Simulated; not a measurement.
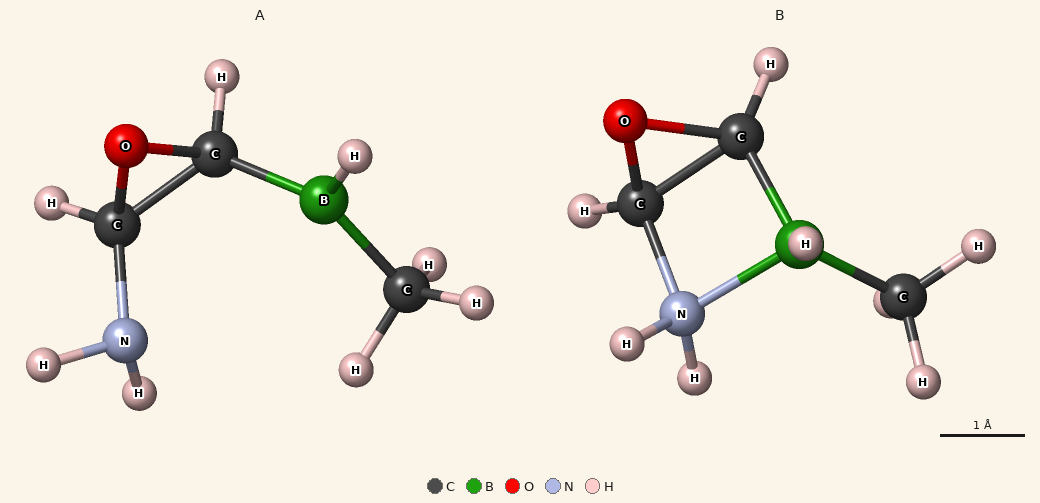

Two geometries of C3H8BNO, drawn at one scale. One is the start of a relaxation, the other its converged end. A ball-and-stick model, seen face on.

Method: RKS r2SCAN-D4/STO-3G. Settings: no spin polarisation; force threshold 0.02 eV/Å; at most 40 steps.

Which of the two is the end point?

Structure B is the relaxed one. The run prepares the start of a later molecular dynamics calculation, from a guessed geometry. After 20 accepted moves (23 points after the start) the energy has fallen by 45.7 kcal/mol. Largest force component: 4.3 eV/Å at the start, 0.0095 eV/Å at the end. The line search rejected the trial steps at points 12, 20, 22 of the run, counted from 0. The largest move after the best rigid fit is that of an H atom, 1.35 Å. By element the largest moves are H 1.35 Å, B 0.76 Å, N 0.55 Å, O 0.45 Å, C 0.30 Å. Some distances before and after: B–N 2.956 → 1.696 Å, C–O 1.413 → 1.518 Å, C–N 1.476 → 1.565 Å, C–H 1.046 → 1.100 Å. New bonds form, among them: B–N (2.96 → 1.70 Å). Bond angles that change, for instance: B–C–C 121.2° → 92.6°, C–C–N 116.7° → 94.2°, B–C–H 118.1° → 135.1°. Among other motions, torsion angles change about C–N by about 25°.

Limits of the set-up: STO-3G is a minimal basis, so the numbers are rough.

Cost: the r2SCAN-D4/STO-3G relaxation behind this (14 atoms in its input) took 81 s on one thread of Arm Neoverse V2, with a peak memory of 0.14 GiB. The command was `dft run input.yaml --threads 1 --pin off --max-ram 2048MiB --backend cpu --events-out ev --progress --plain --runs-dir out`. The host was shared, so the time is rough. The program was a development build.
